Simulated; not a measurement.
**AsH$_{7}$SSn: density, localisation and related maps**

The calculation's input:

```
crystal:
  periodic: [false, false, false]
  atoms:
    - {symbol: Sn, position_ang: [-0.746204, 0.432860, -1.073454]}
    - {symbol: S, position_ang: [-0.445420, 1.303780, 1.650997]}
    - {symbol: H, position_ang: [-0.578618, -0.505712, -2.530099]}
    - {symbol: H, position_ang: [-2.395651, 0.314825, -0.674180]}
    - {symbol: H, position_ang: [-0.047680, 1.934974, -1.463120]}
    - {symbol: H, position_ang: [0.964199, -0.093791, 1.499142]}
    - {symbol: As, position_ang: [0.893222, -1.199378, 0.352389]}
    - {symbol: H, position_ang: [0.510014, 2.172160, 1.281520]}
    - {symbol: H, position_ang: [-0.083111, -2.123335, 1.031204]}
    - {symbol: H, position_ang: [1.929249, -2.236286, -0.074300]}
basis:
  gaussian: {orbitals: def2-TZVPP}
hamiltonian: {xc: pbe0, dispersion: d4}
output: {orbitals: {seedname: orbitals}}
```

Launched as:

```sh
dft run in.yaml --threads 8 --pin off --events-out ev --progress --plain --max-ram 19148MiB
```

A transition-state structure; geometry: PBE0-D4/def2-TZVP; core potentials replace the inner electrons of Sn.

Level of theory: RKS PBE0-D4/def2-TZVPP.

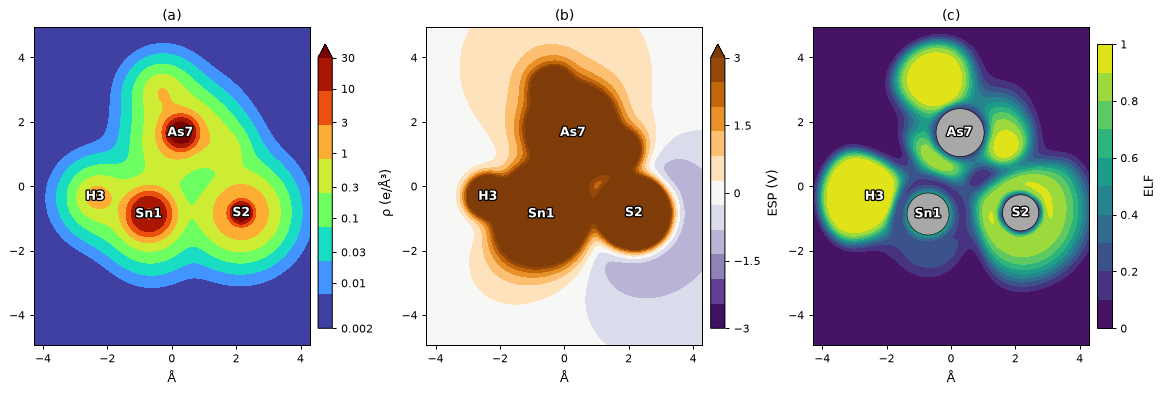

Figure 1. (a) electron density; (b) electrostatic potential; (c) electron localisation function on the plane of atoms S2, Sn1 and As7. Grey discs cover the atomic cores in the ELF map.

### What does the map show?

The section cuts through Sn, S, H and As sites.
Sn–As (2.72 Å): ρ is about 0.39 e/Å³ halfway; the ELF peaks at about 0.85 between the atoms, as expected for a covalent bond.
Sn–S (2.88 Å): the density is about 0.27 e/Å³ at the midpoint; the ELF peaks at about 0.90 in the valence shell of S, 0.9 Å from its nucleus, and drops to about 0.15 between the two atoms.
The ELF also peaks beside S2, away from the bonds: lone-pair regions.
In this plane, outside the dense part of the molecule, the potential is most negative (−1.2 V) near S2.

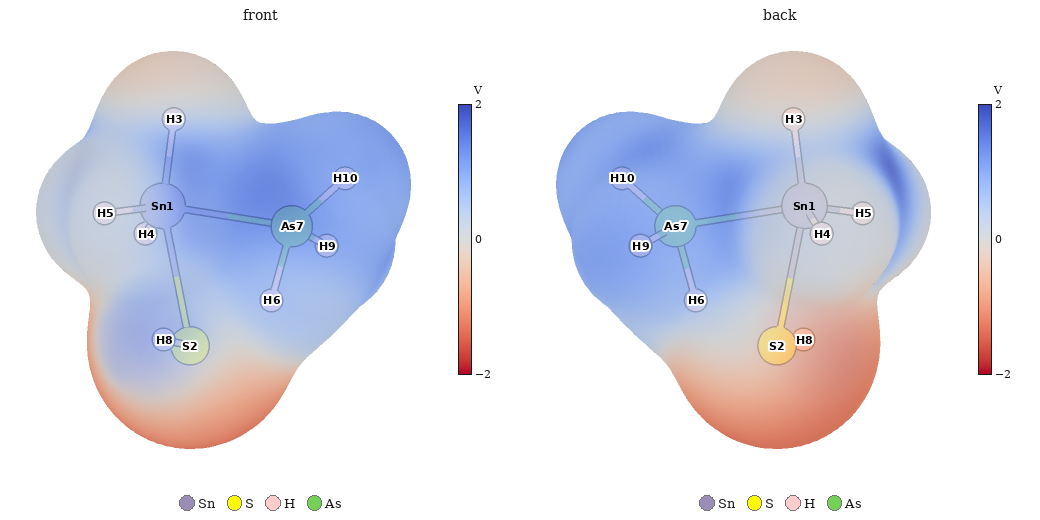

Figure 2. The molecular electrostatic potential painted on the density surface at 0.002 e/bohr³, seen from the front and from behind; red is negative and blue positive.

### Describe the electrostatic potential map.

The most negative region (about −1.3 V, or −30 kcal/mol for a unit charge) lies over S2, the most positive (about +1.5 V, or +35 kcal/mol for a unit charge) over Sn1.

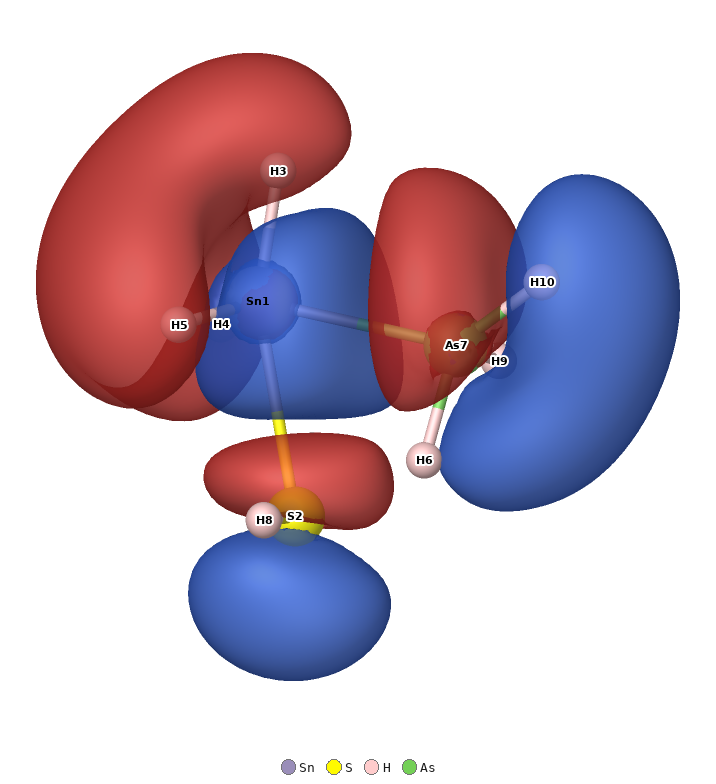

Figure 3. The LUMO at ±0.04 Å⁻³ᐟ² (red and blue are the two phases), seen at a tilt.

### What is the character of this orbital?

It lies mainly on Sn1 (about 40 %), As7 (about 25 %), S2 (about 10 %) and H10 (about 10 %). Its energy is −1.57 eV.

Cost: the PBE0-D4/def2-TZVPP run behind this (10 atoms in its input) took 2 s of wall time on 8 threads of Arm Neoverse V2. The host was shared with other jobs. The program was a development build.
